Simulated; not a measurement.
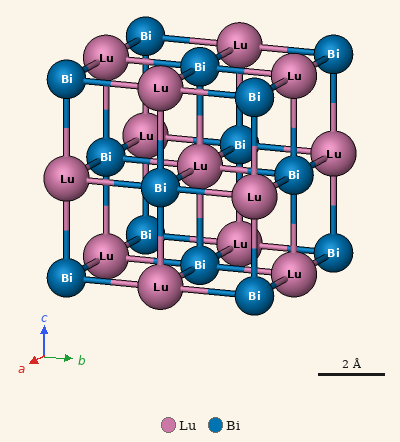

The structure (ball-and-stick view of the cell 4 times as large as that of the calculation, set on its symmetry axes, seen slightly off an axis).

Run report: LuBi, single-point calculation

System: LuBi (Fm-3m, 2 atoms in the cell).
Method: DFT, PBE, plane waves, PAW.

The structure was built on a prototype by a generator; it need not be a known phase. The run did not end well.

**The input**
```yaml
crystal:
  lattice:
    - [0.0, 3.1151424816, 3.1151424816]
    - [3.1151424816, 0.0, 3.1151424816]
    - [3.1151424816, 3.1151424816, 0.0]
  atoms:
    - { symbol: Lu, position: [0.5, 0.5, 0.5] }
    - { symbol: Bi, position: [0.0, 0.0, 0.0] }
  symmetry: { detect: false }
basis:
  ecutwfc: 420
  ecutrho_ratio: 4
kpoints:
  mp_grid: { grid: [10, 10, 10] }
hamiltonian:
  xc: pbe
scf:
  occupations: { method: gaussian, width: 0.05 }
  algorithm: direct_min
output:
  forces: true
  stress: true
```

Hardware: 2 threads of Arm Neoverse V2, 24 GiB of memory available, shared host.

Launched with:
```bash
dft run input.yaml --threads 2 --pin off --max-ram 2662MiB --backend cpu --events-out ev --progress --plain --runs-dir out
```

**Log**
```
Engine: dft, aarch64-unknown-linux-gnu
Pseudopotentials: kind: paw
Pseudopotential: Lu, paw, valence charge 25, recommended cutoff 420 eV (normal), Lu.paw
Pseudopotential: Bi, paw, valence charge 15, recommended cutoff 420 eV (normal), Bi.paw
Functional definition: PBE
  parameter kappa = 0.804
  parameter beta = 0.06672455060314922
  exchange = pbe_x(kappa = kappa, mu = beta*pi^2/3)
  correlation = pbe_c(beta = beta)
Crystal: 2 atoms, lattice volume = 60.459 Å³
Basis set: ecut = 420 eV, 1243 PW (Γ), exchange–correlation on 60×60×60 points (8 copies of the dense FFT grid, shifted against one another)
Bands: 24, of which v1, the nominal top of the filled ones, is band 20 counted from 1 (19 counted from 0)
Symmetry: 1 space group operations
k-points: 504 of 1000 (time reversal used)
Non-local potential: Lu, projectors of the file, l = 0: 3, l = 1: 2, l = 2: 2, l = 3: 3
Non-local potential: Bi, projectors of the file, l = 0: 2, l = 1: 2, l = 2: 2, l = 3: 2
PAW form: soft (Blöchl's): semilocal exchange-correlation on the pseudo side does not see the compensation charge
PAW one-centre angular grid: Lu, 590 points (default); XC on 64 Gauss nodes
PAW one-centre angular grid: Bi, 590 points (default); XC on 64 Gauss nodes
Initial density: superposition of atomic densities (neutral atoms: chi_scale 0, normalization atom), corrected by the library's trained network
Initial wavefunctions: pseudopotential atomic-orbital guess
Functional: x = pbe(κ = 0.804, μ = 0.2195149727645171), c = pbe(β = 0.06672455060314922)
SCF iter   1: F=—  HF=-27130.402362 eV  |F-HF|=—  |Δ(HF+E_count)|=         —  Δρ=1.50e-3  dr2=1.80e-3  ethr=1.77e-3  ⟨swp⟩=6.4  Hψ=49534  notcnv=1
preconditioner: auto → none  [insulator: Δε(μ)=0.075 eV  Ē_g=15.711 eV  σ=0.050 eV  W_gap=0.60  n_scr=14 (ndim 8)  ℏωp=29.4 eV  f_vac=0.000  D(μ)=0.67/eV (n_scr^D=0)  ε∞_Penn≈4.5]
SCF iter   2: F=—  HF=-27130.404794 eV  |F-HF|=—  |Δ(HF+E_count)|=   2.43e-3  Δρ=1.11e-3  dr2=6.25e-4  ethr=4.49e-6  ⟨swp⟩=5.2  Hψ=45292  notcnv=0  defer=79
SCF iter   3: F=—  HF=-27130.404371 eV  |F-HF|=—  |Δ(HF+E_count)|=   4.23e-4  Δρ=3.67e-4  dr2=8.57e-5  ethr=1.56e-6  ⟨swp⟩=4.1  Hψ=34230  notcnv=0  defer=20
SCF iter   4: F=—  HF=-27130.404291 eV  |F-HF|=—  |Δ(HF+E_count)|=   7.99e-5  Δρ=1.11e-4  dr2=1.62e-5  ethr=2.14e-7  ⟨swp⟩=4.1  Hψ=28621  notcnv=0  defer=21
iter 5 solved again at ethr=1.78e-10 eV; its pass at ethr=4.05e-8 eV (dr2=7.12e-8 eV) is discarded
SCF iter   5: F=—  HF=-27130.404286 eV  |F-HF|=—  |Δ(HF+E_count)|=   5.70e-6  Δρ=1.39e-5  dr2=1.21e-7  ethr=1.78e-10  ⟨swp⟩=5.6  Hψ=71576  notcnv=0  defer=2
```

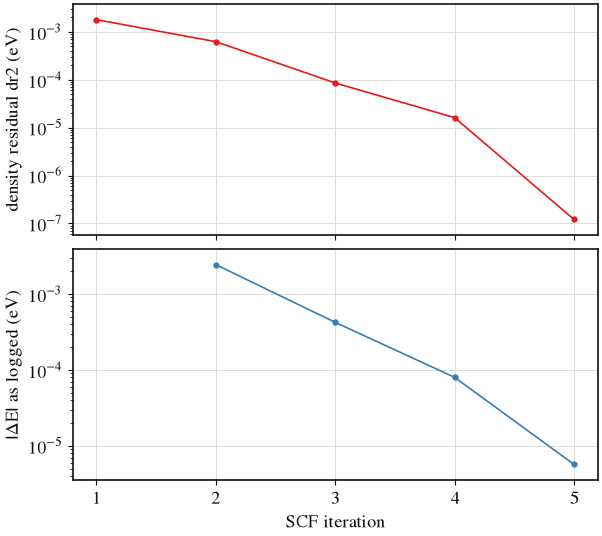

Convergence of the self-consistent field: density residual dr2 and size of the energy change against the SCF iteration. The run ended after 5 iterations.

```
eigensolver tolerance schedule calibrated: the retry pair's looser diagonalisation under-reported the residual by θ = 0.41 (0.18/decade); ethr = c·dr2/N_el runs at the constant in force after the calibration composes with the one it found (an armed cap, an earlier calibration), c = 3.2e-2
Error: SIGTERM received: cancelled by the caller after 5 completed SCF iterations
```

**What the run reported**

- outcome: stopped at the time limit
- space group (tolerance 0.01 Å): Fm-3m (225)
- wall time: 64 s (CPU time 2.1 min)
- peak memory: 1.7 GiB

Settings chosen away from the usual ones: scf.algorithm = "direct_min", crystal.symmetry = {"detect": false}. The run was cut off by its time limit, so the output is incomplete. Warnings of the run: cancelled by the caller after 5 completed SCF iterations.
